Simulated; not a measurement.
**CsPSe3: density, localisation and related maps**

```xyz
10
Lattice="-3.5816 3.5816 5.0670 3.5816 -3.5816 5.0670 3.5816 3.5816 -5.0670" Properties=species:S:1:pos:R:3 pbc="T T T"
Cs    0.0000    3.5816    2.5335
Cs    3.5816    0.0000    2.5335
P     0.0000    0.0000    0.0000
P     0.0000    0.0000    5.0670
Se   -1.7908    1.7908    5.0670
Se    1.7908    1.7908    0.0000
Se    1.7908    1.7908    5.0670
Se    1.7908   -1.7908    5.0670
Se    0.0000    0.0000    7.6006
Se    0.0000    0.0000    2.5335
```

Space group Pm-3m (the run itself found P4/mmm); a cell that goes back to a database of computed crystals (as listed there, or changed since), not necessarily the ambient phase; started from the SrTiO3-140 prototype, which need not be the ambient phase.

Method: DFT, r2SCAN+rVV10, plane waves, PAW.

Core electrons are frozen (PAW), and the valence fields are smoothed inside the atomic spheres.

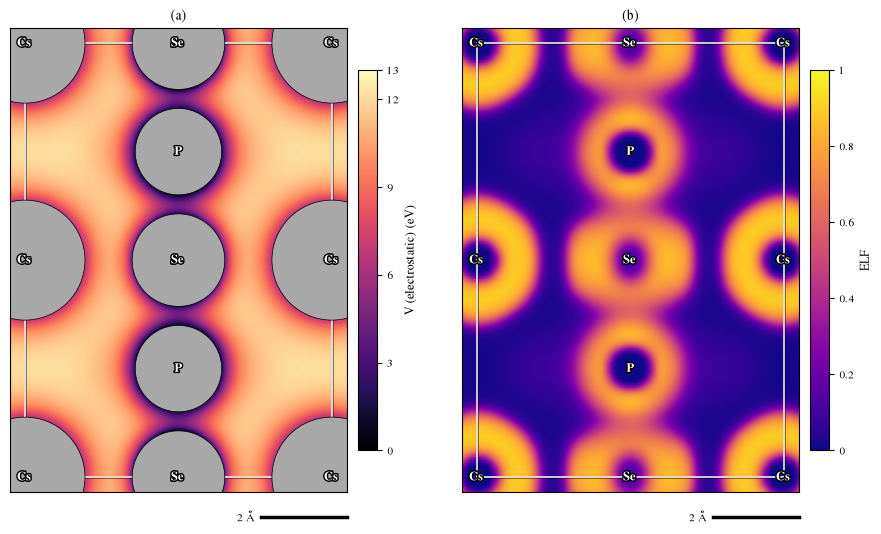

Figure 1. (a) electrostatic potential (local pseudopotential plus Hartree) felt by an electron; (b) ELF on the (110) plane of the calculation cell. Grey discs cover the atomic cores in the potential map.

What do the fields say about this system?

Atoms in the plane: Cs, P and Se.
P–Se (2.53 Å): the ELF peaks at about 0.85 in the valence shell of P, 0.8 Å from its nucleus, and drops to about 0.60 between the two atoms.
Cs–Se (3.58 Å): the ELF is about 0.05 at the midpoint (an ionic contact with no shared pair).
The features right at Cs lie inside the PAW spheres, where the map follows smoothed inner orbitals and isn't to be read closely.
Outside the cores the potential energy rises away from the atoms and is highest about 2.1 Å from the nearest atoms; its zero is arbitrary.

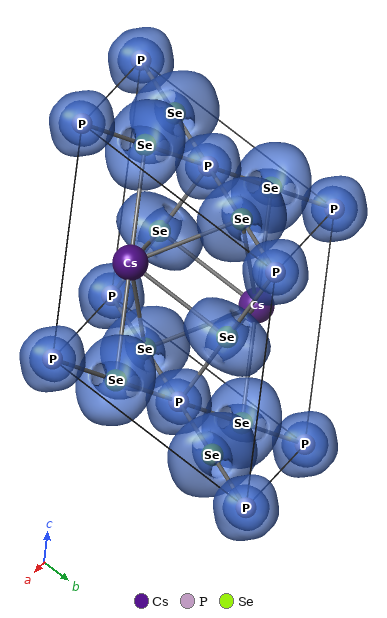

Figure 2. Isosurface of the electron localisation function at 0.7 (blue), seen slightly off an axis. Core shells and regions of very low density are left out. Sticks mark near contacts.

Where are the electrons localised?

The surface consists of two regions wrapped around P (the valence shell of each) and six regions wrapped around Se (the valence shell of each), counted in one cell of 10 atoms. Regions shared between cells count once.

Time and hardware: the r2SCAN+rVV10 single point behind this (10 atoms in its input) needed 39 s (wall time) on 4 threads of Arm Neoverse V1, with a peak memory of 2 GiB. Command: `dft run input.yaml --threads 4 --pin off --max-ram 4608MiB --backend cpu --events-out ev --progress --plain --runs-dir out`. The host was shared, and the program was a development build.
